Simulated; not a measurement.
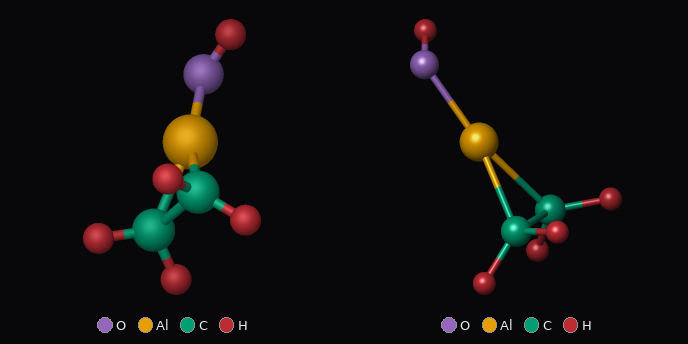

Source: calculation with the program.

The same structure drawn twice, from different directions.

**Give the formula.**

C₂H₅AlO, 9 atoms: 2 carbon, 5 hydrogen, 1 aluminium and 1 oxygen.

**Give the symmetry (Schoenflies symbol).**

Cs.

**How many atoms are distinct by symmetry?**

7: 1 O, 1 Al, 1 C, 1 C, 1 H, 2 H, 2 H.

Cost: the run behind this (9 atoms in its input) took 15 s of wall time on 2 threads of Arm Neoverse V1. The host was shared with other jobs. The program was a development build.
